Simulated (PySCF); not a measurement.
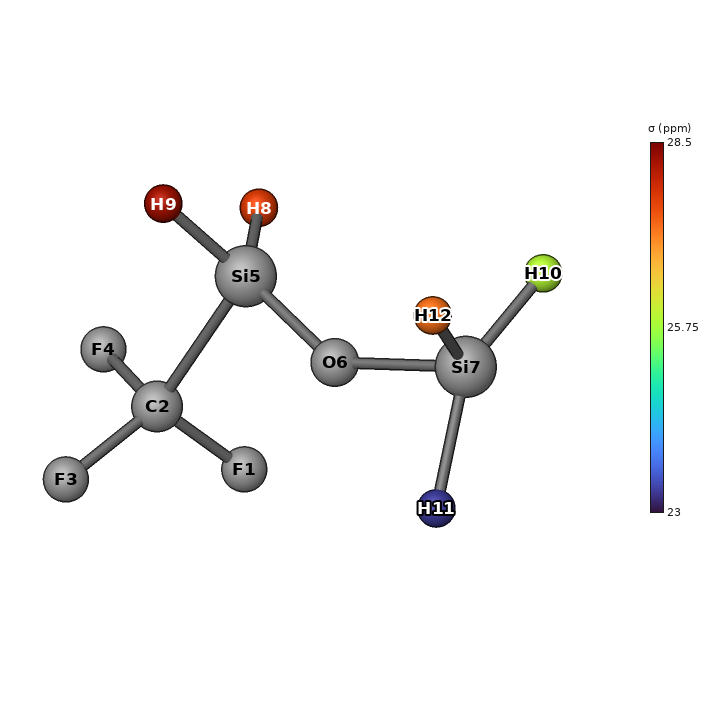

Atoms are coloured by their isotropic NMR shieldings (H only, the others grey). Geometry: a frame of a GFN2-xTB molecular-dynamics simulation, not a minimum. Properties computed with GIAO PBE0/pcSseg-1 NMR shielding, non-relativistic, gas phase (PySCF 2.14.0).

Question: Which H atom is the most shielded (lowest chemical shift)?

Answer: H9 (28.20 ppm).

Question: Which H atom is the least shielded (highest chemical shift)?

Answer: H11 (23.32 ppm).

Question: How wide is the range of H shifts?

Answer: 4.88 ppm.

Give the isotropic NMR shieldings of the H atoms atom by atom.

| atom | σ (ppm) |
| --- | --- |
| H8 | 27.67 |
| H9 | 28.20 |
| H10 | 25.88 |
| H11 | 23.32 |
| H12 | 27.22 |

Time and hardware: the PBE0/pcSseg-1 NMR shielding run behind this (12 atoms in its input) needed 40 s (wall time) on one thread (processor not recorded).
